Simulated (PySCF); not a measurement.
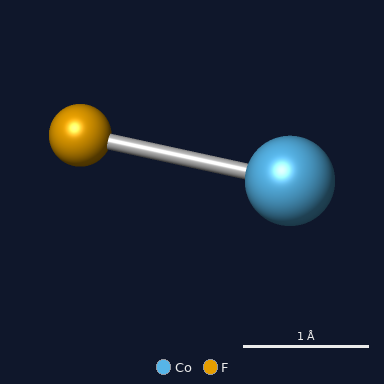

A diatomic species, drawn at its PBE0/def2-TZVP (UKS) bond length. State: neutral, triplet. Singly occupied orbitals: δ↑ π↑. Program: PySCF 2.14.0; Co def2-TZVP, F def2-TZVP; non-relativistic.

Give the equilibrium distance, the harmonic wavenumber and the dissociation energy to ground-configuration atoms with PBE0/def2-TZVP (UKS).

The species is CoF.

```tsv
level	r_e (Å)	ω_e (cm⁻¹)	D_e (eV)
PBE0/def2-TZVP (UKS)	1.750	656	4.17
```

The run warned: occupation changed along the curve. The determinant isn't a pure spin state (⟨S²⟩ up to 2.51).
